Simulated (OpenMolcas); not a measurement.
# BPW91/ANO-RCC-MB (DKH2, RICD fitting, PCM methanol) run of GeH2 (SMILES [GeH2])

What is the vertical singlet–triplet gap of GeH2 at BPW91/ANO-RCC-MB (DKH2, RICD fitting, PCM methanol)? 

Program for the calculation: OpenMolcas 26.06.

10 further runs of the same task are left out: 4 that didn't finish, 6 set aside as unsound or not needed.

## 1. The system as given

The species is GeH2 (3 atoms), meant as a singlet with charge 0. As SMILES, `[GeH2]`. Geometry: relaxed at PBE0-D4/def2-TZVP.

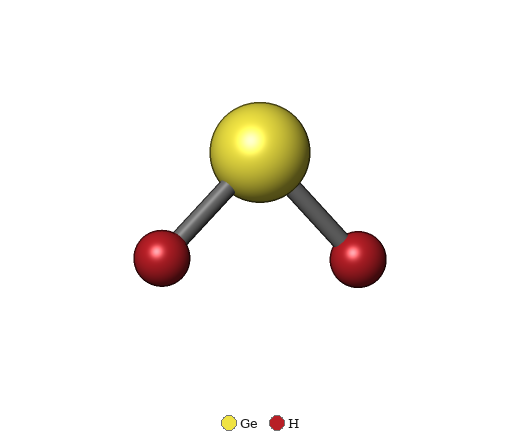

Viewed from a chosen angle; germanium yellow, hydrogen red.

## 2. Energy and forces at BPW91/ANO-RCC-MB (DKH2, RICD fitting, PCM methanol)

The input, mol.inp:

```
* GeH2 Kohn-Sham DFT
>>> EXPORT MOLCAS_PRINT=2

&GATEWAY
  Coord
  3
  bohr
  Ge    -1.07733286     0.76552805    -0.49832078
  H      1.47965556     1.40520035     0.96187060
  H     -0.40232269    -2.17072840    -0.46354982
  Basis=ANO-RCC-MB
  Group=NoSym
  RICD
  RF-Input
  PCM-Model
  Solvent=methanol
  End of RF-Input

&SEWARD

&SCF
  KSDFT=2
  1.0 GGA_X_B88
  1.0 GGA_C_PW91
  PrOrbitals=1 2

&ALASKA
```

Run with:

```sh
$ export MOLCAS_MEM=1860
$ pymolcas mol.inp > mol.log
```

Output (excerpt; [...] marks lines left out):

```text
--- Start Module: gateway ---
[...]
--- Stop Module: gateway /rc=_RC_ALL_IS_WELL_ ---
[...]
      Basis functions           20
[...]
--- Start Module: scf ---
[...]
       Convergence after   7 Iterations
[...]
::    Total KS-DFT energy                           -2100.0713095789
[...]
      Total spin, S                                     0.0000000000
[...]
      Total electronic charge=   34.000000
      Total            charge=   -0.000000
[...]
      Dipole Moment (debye):
      Origin of the operator (angstrom)=   -0.5474    0.3890   -0.2532
                   X=  8.9821E-02               Y= -6.5688E-02               Z=  4.1608E-02           Total=  1.1880E-01
      Quadrupole Moment (debye*angstrom):
[...]
--- Stop Module: scf /rc=_RC_ALL_IS_WELL_ ---
[...]
--- Start Module: alaska ---
[...]
 *              Molecular gradients               *
 **************************************************
  Irreducible representation: a
 ------------------------------------------------------------------------------------------
                              X                       Y                       Z
 ------------------------------------------------------------------------------------------
  GE1               2.94676624491350E-02   -2.10565221710270E-02    1.36374920791500E-02
  H2               -2.29187497956049E-02   -5.23543925420411E-03   -1.30501330858341E-02
  H3               -6.49146825754676E-03    2.62600849815264E-02   -5.57888014880159E-04
 ------------------------------------------------------------------------------------------
--- Stop Module: alaska /rc=_RC_ALL_IS_WELL_ ---
[...]
```

It took 5.1 s on 1 thread of Arm Neoverse V2, shared host; peak memory 0.24 GiB.

## 3. The triplet

The input, mol.input:

```
&GATEWAY
  COORD
  3
  bohr
  Ge    -1.07733286     0.76552805    -0.49832078
  H      1.47965556     1.40520035     0.96187060
  H     -0.40232269    -2.17072840    -0.46354982
  BASIS=ANO-RCC-MB
  GROUP=NoSym
  RICD
  RF-INPUT
  PCM-Model
  Solvent=methanol
  End of RF-Input

&SEWARD

&SCF
  UHF
  SPIN=3
  KSDFT=2
  1.0 GGA_X_B88
  1.0 GGA_C_PW91
  PRORBITALS=1 2

&ALASKA
```

Run with:

```sh
$ export MOLCAS_MEM=1860
$ pymolcas mol.input > mol.log
```

Output (excerpt; [...] marks lines left out):

```text
--- Start Module: gateway ---
[...]
--- Stop Module: gateway /rc=_RC_ALL_IS_WELL_ ---
[...]
      Basis functions           20
[...]
--- Start Module: scf ---
[...]
       Convergence after  14 Iterations
[...]
::    Total KS-DFT energy                           -2100.0181892210
[...]
      Total spin, S                                     1.0000712382
[...]
      Total electronic charge=   34.000000
      Total            charge=   -0.000000
[...]
      Dipole Moment (debye):
      Origin of the operator (angstrom)=   -0.5474    0.3890   -0.2532
                   X= -3.5505E-01               Y=  2.5133E-01               Z= -1.6432E-01           Total=  4.6500E-01
      Quadrupole Moment (debye*angstrom):
[...]
--- Stop Module: scf /rc=_RC_ALL_IS_WELL_ ---
[...]
--- Start Module: alaska ---
[...]
 *              Molecular gradients               *
 **************************************************
  Irreducible representation: a
 ------------------------------------------------------------------------------------------
                              X                       Y                       Z
 ------------------------------------------------------------------------------------------
  GE1              -3.69411838263911E-03    2.49584547810855E-03   -1.71544504480181E-03
  H2               -9.82889152524447E-03   -2.29779947657301E-02   -7.96199178186408E-03
  H3                1.30262256628908E-02    2.08504544770181E-02    9.44247224701922E-03
 ------------------------------------------------------------------------------------------
--- Stop Module: alaska /rc=_RC_ALL_IS_WELL_ ---
[...]
```

Run time: 6.3 s. Hardware: 1 thread of Arm Neoverse V2, shared host; peak memory 0.24 GiB.

## 4. Outcome

At BPW91/ANO-RCC-MB (DKH2, RICD fitting, PCM methanol):

| quantity | value |
| --- | --- |
| singlet: total energy | -2100.07131 Eh |
| singlet: dipole moment | 0.12 D |
| singlet: HOMO energy | -6.15 eV |
| singlet: LUMO energy | -4.11 eV |
| singlet: HOMO–LUMO gap | 2.04 eV |
| singlet: largest force on an atom | 1.990 eV/Å |
| triplet: total energy | -2100.01819 Eh |
| triplet: dipole moment | 0.47 D |
| triplet: HOMO energy (highest over α and β) | -4.86 eV |
| triplet: ⟨S²⟩ | 2.000 |
| triplet: largest force on an atom | 1.354 eV/Å |
| vertical energy of the triplet above the singlet | 1.445 eV |

In words: At this shape the triplet lies 1.45 eV (139 kJ/mol) above the singlet. The largest force (singlet) is 1.99 eV/Å: the shape isn't a stationary point for this species at this level. In a minimal basis such a difference can be off by several eV, whatever the method.
